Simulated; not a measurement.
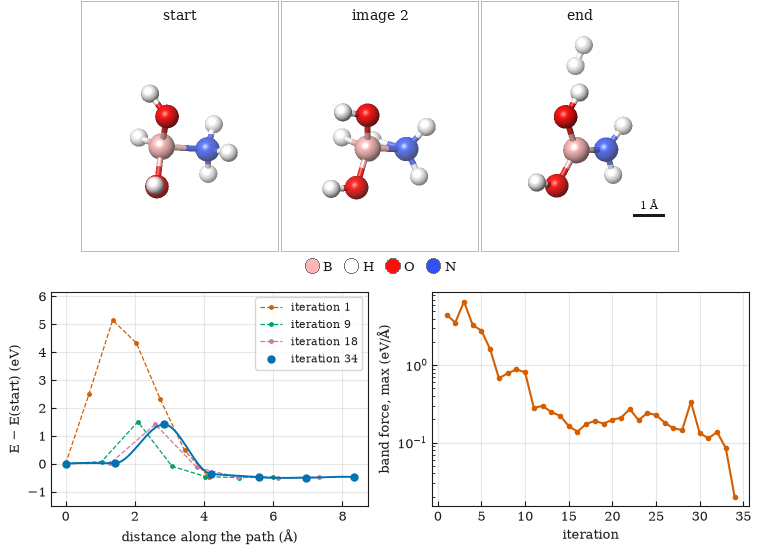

A search for the minimum-energy path of BNH6O2 by the nudged elastic band. Images are numbered from 0 (start) to 6 (end). The plot follows the band through its iterations. The picture is a ball-and-stick view, seen from a free direction.

Level of theory: RKS PBE0-D4/def2-SVP. Settings: 5 movable images; climbing image.

How did the profile develop, and is the result final?

Answer. The run is converged, with reservations. The band converged in 34 iterations. The largest component of the band force went from 4.5 to 0.02 eV/Å. The climbing image converged on the top of the path. The largest force component is 0.46 eV/Å at the start and 0.48 eV/Å at the end; unless such forces sit on atoms held in place, that end is no minimum, and the barrier measured from it can be far off. The first iteration put the highest image at 5.15 eV. Forward barrier 1.41 eV, backward barrier 1.88 eV, with image 2 at the top; the reaction energy is −0.47 eV. Image 5 lies below both ends, at −0.50 eV, so an end isn't at the bottom of its valley.

Timing: the run behind this (10 atoms in its input) needed 2.8 min (wall time) on 4 threads of Arm Neoverse V1. Launch command: `dft run in.yaml --threads 4 --pin off --events-out ev --progress --plain --max-ram 9574MiB`. The host was shared, and the program was a development build.
